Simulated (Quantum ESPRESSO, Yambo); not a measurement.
# Gap slopes of SnSe2 (1T monolayer) from G0W0 (biaxial strain), part 2 of 2

Does PBE give the same change of gap under biaxial strain as G0W0? The case is SnSe2 (1T monolayer).

Quantum ESPRESSO 7.5 and Yambo 5.3.0; PBE and many-body steps on it, plane waves. Known limits of the many-body steps: not at the basis limit; no spin-orbit coupling; bindings not settled in the k mesh.

So far. Step 7 (G0W0, strain -1 %): The gap on the mesh goes from 0.76 eV to 1.83 eV, a correction of +1.07 eV. Step 8 (Excitons, strain -1 %): The lowest state lies at 1.336 eV, 0.898 eV under the direct gap.

**9. G0W0, strain +1 %**

This step: G0W0 on PBE, plane waves, norm-conserving pseudopotentials.

The cell differs from the one that the last finished run ended in (a 3.835 → 3.912 Å, b 3.835 → 3.912 Å).

gw9.in

```
HF_and_locXC
gw0
dyson
ppa
em1d
rim_cut
rim_w
RandQpts= 3000000
RandGvec= 100 RL
CUTGeo= "slab z"
RandGvecW= 9 RL
EXXRLvcs= 104 Ry
VXCRLvcs= 416 Ry
Chimod= "HARTREE"
% BndsRnXp
 1 | 126 |
%
NGsBlkXp= 523 RL
% LongDrXp
 1 | 1 | 0 |
%
% GbndRnge
 1 | 126 |
%
DysSolver= "n"
ExtendOut
PPAPntXp= 27.21138 eV
% QPkrange
 2 | 2 | 34 | 37 |
 4 | 4 | 34 | 37 |
 1 | 1 | 34 | 37 |
%
```

Command:

```sh
$ OMP_NUM_THREADS=2 mpirun -n 2 yambo -F gw9.in -J gw9 -C gw9 > gw9.log
```

The program printed:

```text
 Yambo, version 5.3.0

 [02] CORE Variables Setup
 =========================

  [... cell, symmetries and grids as in the set-up ...]

  [02.05] Energies & Occupations
  ==============================

  [X] === General ===
  [X] Electronic Temperature                        :  0.000000  0.000000 [eV K]
  [X] Bosonic    Temperature                        :  0.000000  0.000000 [eV K]
  [X] Finite Temperature mode                       : no
  [X] El. density                                   :  0.35211E+24 [cm-3]
[...]
QP @ state[ 1 ] b range                          :   34   37
  QP @ state[ 2 ] K range                          :   4   4
  QP @ state[ 2 ] b range                          :   34   37
  GF energies kind                                 : Perdew, Burke & Ernzerhof(X)+Perdew, Burke & Ernzerhof(C)
  GF WF`s kind                                     : Perdew, Burke & Ernzerhof(X)+Perdew, Burke & Ernzerhof(C)
  Xs energies kind                                 : Perdew, Burke & Ernzerhof(X)+Perdew, Burke & Ernzerhof(C)
  Xs WF`s kind                                     : Perdew, Burke & Ernzerhof(X)+Perdew, Burke & Ernzerhof(C)

 [14] Game Over & Game summary
```

Numbers from this step:

| Property | Result |
| --- | --- |
| G0W0 gap on the points computed | 1.902 eV |
| starting gap on the mesh | 0.8259 eV |
| k of the valence top | 0, 0.1667, 0 |
| k of the conduction bottom | 0, -0.5, 0 |
| least direct G0W0 gap on the computed points | 2.238 eV |

The gap on the mesh goes from 0.83 eV to 1.90 eV, a correction of +1.08 eV.

Again on this cell's own states.

**10. Excitons, strain +1 %**

This step: Bethe-Salpeter equation on PBE with a scissors shift, plane waves, norm-conserving pseudopotentials.

bse10.in

```
optics
bss
bse
em1s
dipoles
rim_cut
rim_w
RandQpts= 3000000
RandGvec= 100 RL
CUTGeo= "slab z"
RandGvecW= 9 RL
Chimod= "HARTREE"
BSKmod= "SEX"
BSEmod= "resonant"
BSSmod= "d"
BSENGexx= 30 Ry
BSENGBlk= 4 Ry
% BSEQptR
 1 | 1 |
%
% BSEBands
 31 | 36 |
%
% BEnRange
 0 | 4 | eV
%
% BDmRange
 0.05 | 0.05 | eV
%
BEnSteps= 81
% BLongDir
 1 | 0 | 0 |
%
% BndsRnXs
 1 | 58 |
%
NGsBlkXs= 4 Ry
% LongDrXs
 1 | 1 | 0 |
%
% KfnQP_E
 1.139 | 1.0 | 1.0 |
%
WRbsWF
FFTGvecs= 47 Ry
```

Command:

```sh
$ OMP_NUM_THREADS=2 mpirun -n 2 yambo -F bse10.in -J bse10 -C bse10 > bse10.log
```

The program printed:

```text
 Yambo, version 5.3.0

 [02] CORE Variables Setup
 =========================

  [... cell, symmetries and grids as in the set-up ...]

  [02.05] Energies & Occupations
  ==============================

  [X] === General ===
  [X] Electronic Temperature                        :  0.000000  0.000000 [eV K]
  [X] Bosonic    Temperature                        :  0.000000  0.000000 [eV K]
  [X] Finite Temperature mode                       : no
  [X] El. density                                   :  0.35211E+24 [cm-3]
[...]
< -Wc [G = 5,G`=0] >-0.208760E-4  0.00000 * < -Wc [G = 6,G`=0] > 0.147918E-3  0.00000
     < -Wc [G = 7,G`=0] > 0.147890E-3  0.00000 * < -Wc [G = 8,G`=0] >-0.254417E-4  0.00000
     < -Wc [G = 9,G`=0] >-0.254392E-4  0.00000

    [09.01.05.04] Screened interaction header I/O
    =============================================

    [09.01.05.05] Main kernel loop
    ==============================

    [09.01.05.06] Wave-Function Phases
    ==================================

    [BSE] WF phases found       :  42.85714 [o/o]

   [09.01.06] BSE solver(s) @q1
   ============================

   [09.01.07] Diago Solver @q1
   ===========================

 [12] Game Over & Game summary
```

This step gave:

* transitions in the window: 180
* direct gap of the transition levels: 2.239 eV
* lowest state: 1.334 eV
* first strong exciton (over a fiftieth of the strongest listed): 1.754 eV
* binding of the lowest state below the direct gap: 0.9047 eV

The lowest state lies at 1.334 eV, 0.905 eV under the direct gap.

**11. G0W0, strain -2 %**

This step: G0W0 on PBE, plane waves, norm-conserving pseudopotentials.

The cell differs from the one that the last finished run ended in (a 3.912 → 3.796 Å, b 3.912 → 3.796 Å).

gw3.in is the same as gw9.in of step 9.

Command:

```sh
$ OMP_NUM_THREADS=2 mpirun -n 2 yambo -F gw3.in -J gw3 -C gw3 > gw3.log
```

The program printed:

```text
 Yambo, version 5.3.0

 [02] CORE Variables Setup
 =========================

  [... cell, symmetries and grids as in the set-up ...]

  [02.05] Energies & Occupations
  ==============================

  [X] === General ===
  [X] Electronic Temperature                        :  0.000000  0.000000 [eV K]
  [X] Bosonic    Temperature                        :  0.000000  0.000000 [eV K]
  [X] Finite Temperature mode                       : no
  [X] El. density                                   :  0.37399E+24 [cm-3]
[...]
QP @ state[ 1 ] b range                          :   34   37
  QP @ state[ 2 ] K range                          :   4   4
  QP @ state[ 2 ] b range                          :   34   37
  GF energies kind                                 : Perdew, Burke & Ernzerhof(X)+Perdew, Burke & Ernzerhof(C)
  GF WF`s kind                                     : Perdew, Burke & Ernzerhof(X)+Perdew, Burke & Ernzerhof(C)
  Xs energies kind                                 : Perdew, Burke & Ernzerhof(X)+Perdew, Burke & Ernzerhof(C)
  Xs WF`s kind                                     : Perdew, Burke & Ernzerhof(X)+Perdew, Burke & Ernzerhof(C)

 [14] Game Over & Game summary
```

This step gave:

| Property | Result |
| --- | --- |
| G0W0 gap on the points computed | 1.790 eV |
| starting gap on the mesh | 0.7239 eV |
| k of the valence top | 0, 0.1667, 0 |
| k of the conduction bottom | 0, -0.5, 0 |
| least direct G0W0 gap on the computed points | 2.225 eV |

The gap on the mesh goes from 0.72 eV to 1.79 eV, a correction of +1.07 eV.

Again on this cell's own states.

**12. Excitons, strain -2 %**

This step: Bethe-Salpeter equation on PBE with a scissors shift, plane waves, norm-conserving pseudopotentials.

bse4.in, as its differences from bse10.in of step 10:

```diff
@@ -34,3 +34,3 @@
 % BndsRnXs
- 1 | 58 |
+ 1 | 57 |
 %
@@ -41,3 +41,3 @@
 % KfnQP_E
- 1.139 | 1.0 | 1.0 |
+ 1.134 | 1.0 | 1.0 |
 %
```

Command:

```sh
$ OMP_NUM_THREADS=2 mpirun -n 2 yambo -F bse4.in -J bse4 -C bse4 > bse4.log
```

The program printed:

```text
 Yambo, version 5.3.0

 [02] CORE Variables Setup
 =========================

  [... cell, symmetries and grids as in the set-up ...]

  [02.05] Energies & Occupations
  ==============================

  [X] === General ===
  [X] Electronic Temperature                        :  0.000000  0.000000 [eV K]
  [X] Bosonic    Temperature                        :  0.000000  0.000000 [eV K]
  [X] Finite Temperature mode                       : no
  [X] El. density                                   :  0.37399E+24 [cm-3]
[...]
< -Wc [G = 5,G`=0] >-0.282429E-4  0.00000 * < -Wc [G = 6,G`=0] > 0.159981E-3  0.00000
     < -Wc [G = 7,G`=0] > 0.159953E-3  0.00000 * < -Wc [G = 8,G`=0] >-0.265795E-4  0.00000
     < -Wc [G = 9,G`=0] >-0.265769E-4  0.00000

    [09.01.05.04] Screened interaction header I/O
    =============================================

    [09.01.05.05] Main kernel loop
    ==============================

    [09.01.05.06] Wave-Function Phases
    ==================================

    [BSE] WF phases found       :  42.85714 [o/o]

   [09.01.06] BSE solver(s) @q1
   ============================

   [09.01.07] Diago Solver @q1
   ===========================

 [12] Game Over & Game summary
```

This step gave:

- transitions in the window: 180
- direct gap of the transition levels: 2.225 eV
- lowest state: 1.332 eV
- first strong exciton (over a fiftieth of the strongest listed): 1.779 eV
- binding of the lowest state below the direct gap: 0.8929 eV

The lowest state lies at 1.332 eV, 0.893 eV under the direct gap.

**13. G0W0, strain +2 %**

This step: G0W0 on PBE, plane waves, norm-conserving pseudopotentials.

The cell differs from the one that the last finished run ended in (a 3.796 → 3.951 Å, b 3.796 → 3.951 Å).

gw5.in is the same as gw3.in of step 11.

Command:

```sh
$ OMP_NUM_THREADS=2 mpirun -n 2 yambo -F gw5.in -J gw5 -C gw5 > gw5.log
```

The program printed:

```text
 Yambo, version 5.3.0

 [02] CORE Variables Setup
 =========================

  [... cell, symmetries and grids as in the set-up ...]

  [02.05] Energies & Occupations
  ==============================

  [X] === General ===
  [X] Electronic Temperature                        :  0.000000  0.000000 [eV K]
  [X] Bosonic    Temperature                        :  0.000000  0.000000 [eV K]
  [X] Finite Temperature mode                       : no
  [X] El. density                                   :  0.34524E+24 [cm-3]
[...]
QP @ state[ 1 ] b range                          :   34   37
  QP @ state[ 2 ] K range                          :   4   4
  QP @ state[ 2 ] b range                          :   34   37
  GF energies kind                                 : Perdew, Burke & Ernzerhof(X)+Perdew, Burke & Ernzerhof(C)
  GF WF`s kind                                     : Perdew, Burke & Ernzerhof(X)+Perdew, Burke & Ernzerhof(C)
  Xs energies kind                                 : Perdew, Burke & Ernzerhof(X)+Perdew, Burke & Ernzerhof(C)
  Xs WF`s kind                                     : Perdew, Burke & Ernzerhof(X)+Perdew, Burke & Ernzerhof(C)

 [14] Game Over & Game summary
```

Numbers from this step:

| Property | Result |
| --- | --- |
| G0W0 gap on the points computed | 1.932 eV |
| starting gap on the mesh | 0.8543 eV |
| k of the valence top | 0, 0.1667, 0 |
| k of the conduction bottom | 0, -0.5, 0 |
| least direct G0W0 gap on the computed points | 2.237 eV |

The gap on the mesh goes from 0.85 eV to 1.93 eV, a correction of +1.08 eV.

Again on this cell's own states.

**14. Excitons, strain +2 %**

This step: Bethe-Salpeter equation on PBE with a scissors shift, plane waves, norm-conserving pseudopotentials.

bse6.in, as its differences from bse4.in of step 12:

```diff
@@ -34,3 +34,3 @@
 % BndsRnXs
- 1 | 57 |
+ 1 | 59 |
 %
@@ -41,3 +41,3 @@
 % KfnQP_E
- 1.134 | 1.0 | 1.0 |
+ 1.138 | 1.0 | 1.0 |
 %
```

Command:

```sh
$ OMP_NUM_THREADS=2 mpirun -n 2 yambo -F bse6.in -J bse6 -C bse6 > bse6.log
```

The program printed:

```text
 Yambo, version 5.3.0

 [02] CORE Variables Setup
 =========================

  [... cell, symmetries and grids as in the set-up ...]

  [02.05] Energies & Occupations
  ==============================

  [X] === General ===
  [X] Electronic Temperature                        :  0.000000  0.000000 [eV K]
  [X] Bosonic    Temperature                        :  0.000000  0.000000 [eV K]
  [X] Finite Temperature mode                       : no
  [X] El. density                                   :  0.34524E+24 [cm-3]
[...]
< -Wc [G = 5,G`=0] >-0.187209E-4  0.00000 * < -Wc [G = 6,G`=0] > 0.143802E-3  0.00000
     < -Wc [G = 7,G`=0] > 0.143774E-3  0.00000 * < -Wc [G = 8,G`=0] >-0.249285E-4  0.00000
     < -Wc [G = 9,G`=0] >-0.249261E-4  0.00000

    [09.01.05.04] Screened interaction header I/O
    =============================================

    [09.01.05.05] Main kernel loop
    ==============================

    [09.01.05.06] Wave-Function Phases
    ==================================

    [BSE] WF phases found       :  42.85714 [o/o]

   [09.01.06] BSE solver(s) @q1
   ============================

   [09.01.07] Diago Solver @q1
   ===========================

 [12] Game Over & Game summary
```

Numbers from this step:

```
transitions in the window                                      : 180
direct gap of the transition levels                            : 2.237 eV
lowest state                                                   : 1.330 eV
first strong exciton (over a fiftieth of the strongest listed) : 1.740 eV
binding of the lowest state below the direct gap               : 0.9067 eV
```

The lowest state lies at 1.330 eV, 0.907 eV under the direct gap.

**15. G0W0, strain +4 %**

This step: G0W0 on PBE, plane waves, norm-conserving pseudopotentials.

The cell differs from the one that the last finished run ended in (a 3.951 → 4.028 Å, b 3.951 → 4.028 Å).

gw11.in is the same as gw5.in of step 13.

Command:

```sh
$ OMP_NUM_THREADS=2 mpirun -n 2 yambo -F gw11.in -J gw11 -C gw11 > gw11.log
```

The program printed:

```text
 Yambo, version 5.3.0

 [02] CORE Variables Setup
 =========================

  [... cell, symmetries and grids as in the set-up ...]

  [02.05] Energies & Occupations
  ==============================

  [X] === General ===
  [X] Electronic Temperature                        :  0.000000  0.000000 [eV K]
  [X] Bosonic    Temperature                        :  0.000000  0.000000 [eV K]
  [X] Finite Temperature mode                       : no
  [X] El. density                                   :  0.33208E+24 [cm-3]
[...]
QP @ state[ 1 ] b range                          :   34   37
  QP @ state[ 2 ] K range                          :   4   4
  QP @ state[ 2 ] b range                          :   34   37
  GF energies kind                                 : Perdew, Burke & Ernzerhof(X)+Perdew, Burke & Ernzerhof(C)
  GF WF`s kind                                     : Perdew, Burke & Ernzerhof(X)+Perdew, Burke & Ernzerhof(C)
  Xs energies kind                                 : Perdew, Burke & Ernzerhof(X)+Perdew, Burke & Ernzerhof(C)
  Xs WF`s kind                                     : Perdew, Burke & Ernzerhof(X)+Perdew, Burke & Ernzerhof(C)

 [14] Game Over & Game summary
```

Numbers from this step:

- G0W0 gap on the points computed: 1.981 eV
- starting gap on the mesh: 0.9070 eV
- k of the valence top: 0, 0.1667, 0
- k of the conduction bottom: 0, -0.5, 0
- least direct G0W0 gap on the computed points: 2.226 eV

The gap on the mesh goes from 0.91 eV to 1.98 eV, a correction of +1.07 eV.

Again on this cell's own states.

**16. Excitons, strain +4 %**

This step: Bethe-Salpeter equation on PBE with a scissors shift, plane waves, norm-conserving pseudopotentials.

bse12.in, as its differences from bse6.in of step 14:

```diff
@@ -34,3 +34,3 @@
 % BndsRnXs
- 1 | 59 |
+ 1 | 60 |
 %
@@ -41,3 +41,3 @@
 % KfnQP_E
- 1.138 | 1.0 | 1.0 |
+ 1.13 | 1.0 | 1.0 |
 %
```

Command:

```sh
$ OMP_NUM_THREADS=2 mpirun -n 2 yambo -F bse12.in -J bse12 -C bse12 > bse12.log
```

The program printed:

```text
 Yambo, version 5.3.0

 [02] CORE Variables Setup
 =========================

  [... cell, symmetries and grids as in the set-up ...]

  [02.05] Energies & Occupations
  ==============================

  [X] === General ===
  [X] Electronic Temperature                        :  0.000000  0.000000 [eV K]
  [X] Bosonic    Temperature                        :  0.000000  0.000000 [eV K]
  [X] Finite Temperature mode                       : no
  [X] El. density                                   :  0.33208E+24 [cm-3]
[...]
< -Wc [G = 5,G`=0] >-0.143256E-4  0.00000 * < -Wc [G = 6,G`=0] > 0.136200E-3  0.00000
     < -Wc [G = 7,G`=0] > 0.136227E-3  0.00000 * < -Wc [G = 8,G`=0] >-0.241525E-4  0.00000
     < -Wc [G = 9,G`=0] >-0.241548E-4  0.00000

    [09.01.05.04] Screened interaction header I/O
    =============================================

    [09.01.05.05] Main kernel loop
    ==============================

    [09.01.05.06] Wave-Function Phases
    ==================================

    [BSE] WF phases found       :  42.85714 [o/o]

   [09.01.06] BSE solver(s) @q1
   ============================

   [09.01.07] Diago Solver @q1
   ===========================

 [12] Game Over & Game summary
```

This step gave:

```
transitions in the window                                      : 180
direct gap of the transition levels                            : 2.225 eV
lowest state                                                   : 1.318 eV
first strong exciton (over a fiftieth of the strongest listed) : 1.706 eV
binding of the lowest state below the direct gap               : 0.9075 eV
```

The lowest state lies at 1.318 eV, 0.907 eV under the direct gap.

**17. The series**

One mesh (6×6×1), Godby-Needs plasmon pole, 126 bands in every cell; biaxial strain per length. Bindings count from the shifted direct gap of the exciton run. Plane waves in the screening: 523, 523, 523, 535, 535 and 523.

```csv
strain (%),PBE gap (eV),G0W0 gap (eV),least direct G0W0 gap (eV),G0W0 edges,lowest exciton (eV),binding (eV)
-2,0.724,1.790,2.225,"(0.000, 0.167, 0.000) to (0.000, -0.500, 0.000)",1.332,0.893
-1,0.761,1.833,2.234,"(0.000, 0.167, 0.000) to (0.000, -0.500, 0.000)",1.336,0.898
+0,0.793,1.867,2.236,"(0.000, 0.167, 0.000) to (0.000, -0.500, 0.000)",1.334,0.902
+1,0.826,1.902,2.238,"(0.000, 0.167, 0.000) to (0.000, -0.500, 0.000)",1.334,0.905
+2,0.854,1.932,2.237,"(0.000, 0.167, 0.000) to (0.000, -0.500, 0.000)",1.330,0.907
+4,0.907,1.981,2.226,"(0.000, 0.167, 0.000) to (0.000, -0.500, 0.000)",1.318,0.907
```

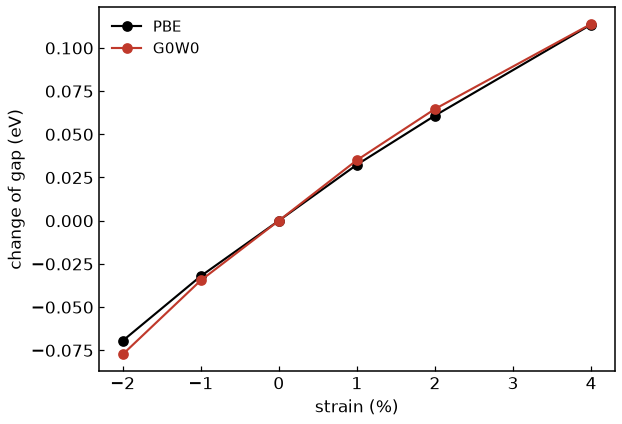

The change of gap against strain.

**18. Summary of results**

```json
{"slope under compression": "+35 (PBE) and +39 (G0W0) meV per %", "slope under tension": "+28 (PBE) and +28 (G0W0) meV per %", "GW settings, unstrained cell": "6×6×1 mesh, 126 bands", "known limits": "not at the basis limit; no spin-orbit coupling"}
```

What this shows: On the side of compression the slopes of gap against strain are +35 (PBE) and +39 (G0W0) meV per %. On the side of tension the slopes of gap against strain are +28 (PBE) and +28 (G0W0) meV per %. The lowest exciton goes from 1.33 eV to 1.32 eV and its binding from 0.89 eV to 0.91 eV, on one mesh that does not settle the binding. Gaps are read on the mesh, so a valley between its points is missed. Bands and cutoff are finite, so the gap is not at the basis limit. The miss can reach some tenths of an eV and take either sign; the mesh is an error of its own. In the G0W0 run levels were corrected at 3 k points alone, so a gap called «on the mesh» is the least over those, and an edge elsewhere would be missed. The many-body steps are scalar-relativistic: spin-orbit coupling is not in them.

[Paths, hosts, dates, memory and timing lines, banners, echoed tables and standing remarks are left out of the program output.]

[Logs are printed without paths, hosts, clocks, repeated set-up lines and the standing remarks that a program may print on its own settings, such as how far it seeks lower states.]

[Runs of the session that timed out or met a known fault of the program may be left out.]

[Hosts, paths, dates, database ids (printed as entryN), source tags and the programs' standing remarks are cut or masked in the printed files.]
